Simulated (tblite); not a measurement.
**Run report: HF, frequency calculation**

System: HF (hydrogen fluoride), SMILES F.
Method: GFN2-xTB harmonic vibrations, gas phase (tblite 0.8.0).

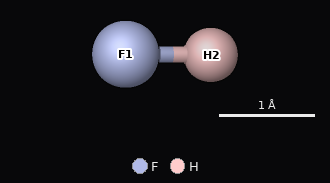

*The structure as given in the input (ball-and-stick view, seen at a tilt; atoms are numbered from 1 in the order of the input).*

Bond lengths as drawn: F–H 0.93 Å.

Input
```
{"job": {"kind": "ir", "xc": "GFN2-xTB", "basis": "xTB"}, "charge": 0, "multiplicity": 1}
F      0.468847    -0.005600    -0.005904
H     -0.463333     0.008136    -0.022394
```

The first line tells a small driver script what to run in tblite; the rest is the geometry in Å.

Launch command:
```bash
OMP_NUM_THREADS=1 python <driver script> task.json out
```

Output
```
mode    cm-1     km/mol
  1    3763.5     72.00
ZPE 22.511  H(298)-E 31.187  G(298)-E -20.652 kJ/mol  S 173.87 J/(mol K)
```

Key numbers

```tsv
quantity	value
outcome	converged
total energy	−142.1216 eV
zero-point energy	5.3800 kcal/mol
hardware	1 CPU thread, shared host
peak memory	0.19 GiB
```

The GFN2-xTB harmonic vibrations run behind this (2 atoms in its input) took 0.06 s of wall time on one thread of AMD EPYC 7B13. The machine was shared, so the time is rough.
